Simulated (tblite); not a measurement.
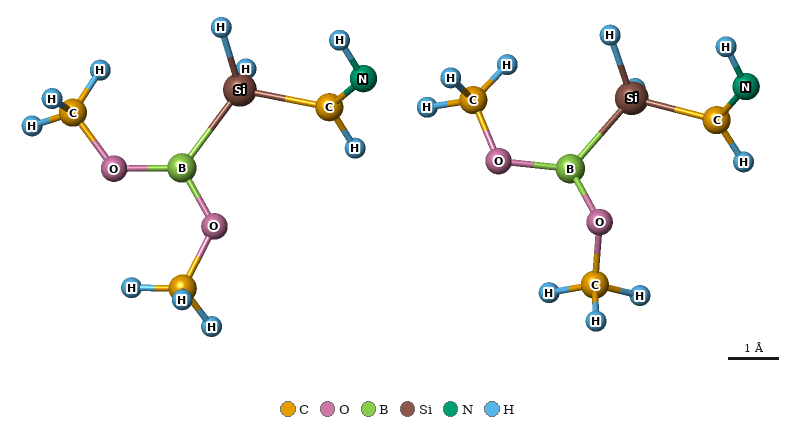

Two geometries of C$_{3}$H$_{10}$BNO$_{2}$Si, drawn at one scale. One is the start of a relaxation, the other its converged end. The picture is a ball-and-stick view, seen at a tilt.

Computed with tblite, GFN2-xTB geometry optimisation, gas phase. 

Q: Which of the two is the end point?

A: The left one is the relaxed one. The energy falls by 32.4 kcal/mol in 92 geometry steps. The atom that moves furthest after the best rigid fit is an H atom (0.89 Å). By element the largest moves are H 0.89 Å, O 0.81 Å, N 0.33 Å, C 0.33 Å, Si 0.21 Å, B 0.21 Å. Among the contacts that change: B–O 1.462 → 1.349 Å, B–O 1.449 → 1.359 Å, C–Si 1.847 → 1.906 Å, C–H 1.139 → 1.092 Å. Among the angles between lasting bonds that change: C–N–H 124.8° → 114.5°, B–O–C 114.5° → 124.3°, C–O–B 116.5° → 125.2°. Among other motions, groups turn about B–O by about 70°, C–O by about 55°.

Time and hardware: the GFN2-xTB geometry optimisation behind this (18 atoms in its input) needed 1.2 s of wall time on one thread of Arm Neoverse N1, with a peak memory of 0.18 GiB. The host was shared with other jobs, which can slow a run.
